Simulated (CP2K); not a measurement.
# C2H6S (ethanethiol) at AM1

Aim: the vertical electron affinity of C2H6S (ethanethiol) at AM1, from 2 runs. 

The calculation is run with CP2K 2026.2.

5 further runs of the same task are left out: 4 that didn't finish, 1 set aside as unsound or not needed.

### 1 The molecule

The species is C2H6S (9 atoms), meant as a singlet with charge 0. As SMILES, `CCS`. The shape is that of a PBE0-D4/def2-TZVP optimisation. This is one conformer, not always the lowest.

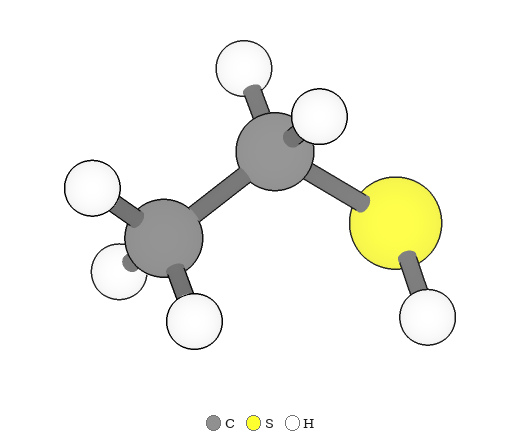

The structure, seen from a chosen angle (carbon grey, sulfur yellow, hydrogen white).

### 2 The energy at AM1

The input, molecule.pdb:

```
HETATM    1 C    MOL A   1      -0.681   0.353  -0.582  1.00  0.00           C
HETATM    2 C    MOL A   1       0.640  -0.222  -0.115  1.00  0.00           C
HETATM    3 S    MOL A   1       0.539  -1.132   1.449  1.00  0.00           S
HETATM    4 H    MOL A   1      -1.435  -0.430  -0.679  1.00  0.00           H
HETATM    5 H    MOL A   1      -0.564   0.844  -1.552  1.00  0.00           H
HETATM    6 H    MOL A   1      -1.058   1.095   0.126  1.00  0.00           H
HETATM    7 H    MOL A   1       1.015  -0.960  -0.827  1.00  0.00           H
HETATM    8 H    MOL A   1       1.404   0.552  -0.028  1.00  0.00           H
HETATM    9 H    MOL A   1       0.141  -0.099   2.209  1.00  0.00           H
END
```

The input, run.inp:

```
&GLOBAL
   PROJECT run
   RUN_TYPE ENERGY
   PRINT_LEVEL MEDIUM
&END GLOBAL

&FORCE_EVAL
   METHOD Quickstep
   &DFT
      CHARGE 0
      MULTIPLICITY 1
      &QS
         METHOD AM1
         EPS_DEFAULT 1.0E-10
         &SE
            &COULOMB
               CUTOFF [angstrom] 50
               RC_RANGE [angstrom] 0
            &END COULOMB
            &EXCHANGE
               CUTOFF [angstrom] 50
               RC_RANGE [angstrom] 0
            &END EXCHANGE
         &END SE
      &END QS
      # no periodic images
      &POISSON
         PERIODIC NONE
         POISSON_SOLVER ANALYTIC
      &END POISSON
      &SCF
         SCF_GUESS ATOMIC
         EPS_SCF 1.0E-07
         MAX_SCF 30
         &OT ON
            MINIMIZER DIIS
            PRECONDITIONER FULL_ALL
         &END OT
         &OUTER_SCF
            EPS_SCF 1.0E-07
            MAX_SCF 10
         &END OUTER_SCF
      &END SCF
      # extra output
      &PRINT
         &MOMENTS
            PERIODIC F
            REFERENCE COM
            MAX_MOMENT 1
         &END MOMENTS
         &MO_CUBES
            NLUMO 3
            NHOMO -1
            WRITE_CUBE F
         &END MO_CUBES
         &HIRSHFELD OFF
         &END HIRSHFELD
      &END PRINT
   &END DFT
   # atoms, cell and kinds
   &SUBSYS
      # vacuum box
      &CELL
         ABC [angstrom] 12.8 12.2 13.8
         PERIODIC NONE
      &END CELL
      &TOPOLOGY
         COORD_FILE_NAME molecule.pdb
         COORD_FILE_FORMAT PDB
         CONN_FILE_FORMAT OFF
         &CENTER_COORDINATES
         &END CENTER_COORDINATES
      &END TOPOLOGY
   &END SUBSYS
&END FORCE_EVAL
```

The run is started by

```sh
$ OMP_NUM_THREADS=1 cp2k.psmp run.inp > run.out
```

The program printed:

```text
CP2K| version string:                                       CP2K version 2026.2
[...]
 GLOBAL| Method name                                                        CP2K
[...]
 GLOBAL| Run type                                                         ENERGY
[...]
                             - Atoms:                                          9
[...]
                             - Spherical basis functions:                     18
[...]
 Number of electrons:                                                         20
[...]
     1 OT DIIS     0.15E+00    0.0     0.39086458       -15.6825268184 -1.57E+01
[...]
     8 OT DIIS     0.15E+00    0.0     0.00000007       -19.6018257313 -5.82E-12
  *** SCF run converged in     8 steps ***
  Core-core repulsion energy [eV]:                           1033.29666880880359
  Core Hamiltonian energy [eV]:                              -821.14425676781286
  Two-electron integral energy [eV]:                        -1491.09043260956059
  Electronic energy [eV]:                                   -1566.68947307259327
  Total energy [eV]:                                         -533.39280426378946
  Atomic reference energy [eV]:                               532.99883994647462
  Heat of formation [kcal/mol]:                                -9.08503370330507
[...]
 SE_DIPOLE| Moment [Debye]          0.36167861      -1.74643771       0.84559419
 SE_DIPOLE| Derivative [a.u.]       0.00000000       0.00000000       0.00000000
 *** WARNING in qs_scf_post_se.F:140 :: Printing of MO cube files not ***
 *** implemented for Semi-Empirical method.                           ***
 ENERGY| Total FORCE_EVAL ( QS ) energy [hartree]            -19.601825731302309
[...]
```

It took 0.42 s on 1 thread of Arm Neoverse V2, shared host.

### 3 The doublet anion

molecule.pdb is that of step 2.

The input, mol.inp:

```
&GLOBAL
    PROJECT_NAME mol
    RUN_TYPE ENERGY
    PRINT_LEVEL MEDIUM
&END GLOBAL

&FORCE_EVAL
    METHOD QUICKSTEP
    &DFT
        CHARGE -1
        MULTIPLICITY 2
        UKS T
        &QS
            METHOD AM1
            EPS_DEFAULT 1.0E-10
            &SE
                &COULOMB
                    CUTOFF [angstrom] 50
                    RC_RANGE [angstrom] 0
                &END COULOMB
                &EXCHANGE
                    CUTOFF [angstrom] 50
                    RC_RANGE [angstrom] 0
                &END EXCHANGE
            &END SE
        &END QS
        &POISSON
            PERIODIC NONE
            POISSON_SOLVER ANALYTIC
        &END POISSON
        &SCF
            SCF_GUESS ATOMIC
            EPS_SCF 1.0E-07
            MAX_SCF 30
            &OT
                MINIMIZER DIIS
                PRECONDITIONER FULL_ALL
            &END OT
            &OUTER_SCF
                EPS_SCF 1.0E-07
                MAX_SCF 10
            &END OUTER_SCF
        &END SCF
        &PRINT
            &MOMENTS
                PERIODIC F
                REFERENCE COM
                MAX_MOMENT 1
            &END MOMENTS
            &MO_CUBES
                NLUMO 3
                NHOMO -1
                WRITE_CUBE F
            &END MO_CUBES
            &HIRSHFELD OFF
            &END HIRSHFELD
        &END PRINT
    &END DFT
    &SUBSYS
        &CELL
            ABC 12.8 12.2 13.8
            PERIODIC NONE
        &END CELL
        &TOPOLOGY
            COORD_FILE_NAME molecule.pdb
            COORD_FILE_FORMAT PDB
            CONN_FILE_FORMAT OFF
            &CENTER_COORDINATES
            &END CENTER_COORDINATES
        &END TOPOLOGY
    &END SUBSYS
&END FORCE_EVAL
```

The run is started by

```sh
$ OMP_NUM_THREADS=1 cp2k.psmp -i mol.inp -o mol.out
```

The program printed:

```text
CP2K| version string:                                       CP2K version 2026.2
[...]
 GLOBAL| Method name                                                        CP2K
[...]
 GLOBAL| Run type                                                         ENERGY
[...]
                             - Atoms:                                          9
[...]
                             - Spherical basis functions:                     18
[...]
 Number of electrons:                                                         11
[...]
     1 OT DIIS     0.15E+00    0.0     0.18813205       -15.8309449017 -1.58E+01
[...]
    18 OT DIIS     0.15E+00    0.0     0.00000009       -19.5851021694 -3.98E-13
  *** SCF run converged in    18 steps ***
  Core-core repulsion energy [eV]:                           1033.29666880880359
  Core Hamiltonian energy [eV]:                              -849.24822613796641
  Two-electron integral energy [eV]:                        -1433.97235134373000
  Electronic energy [eV]:                                   -1566.23440180983130
  Total energy [eV]:                                         -532.93773300102771
  Atomic reference energy [eV]:                               532.99883994647462
  Heat of formation [kcal/mol]:                                 1.40915974998816
[...]
 SE_DIPOLE| Moment [Debye]          1.26240326      -1.77970275       1.24739932
 SE_DIPOLE| Derivative [a.u.]       0.00000000       0.00000000       0.00000000
 *** WARNING in qs_scf_post_se.F:140 :: Printing of MO cube files not ***
 *** implemented for Semi-Empirical method.                           ***
 ENERGY| Total FORCE_EVAL ( QS ) energy [hartree]            -19.585102169385699
[...]
```

It took 0.74 s on 1 thread of Arm Neoverse V2, shared host.

### 4 Outcome

At AM1:

| quantity | value |
| --- | --- |
| singlet C2H6S: total energy | -19.60183 Eh |
| singlet C2H6S: dipole moment | 1.97 D |
| singlet C2H6S: heat of formation | -9.1 kcal/mol |
| doublet anion: total energy | -19.58510 Eh |
| doublet anion: heat of formation | 1.4 kcal/mol |
| vertical electron affinity (to the doublet anion) | -0.455 eV |

In words: The anion lies 0.46 eV (43.9 kJ/mol) above the neutral: the electron isn't bound at this level.
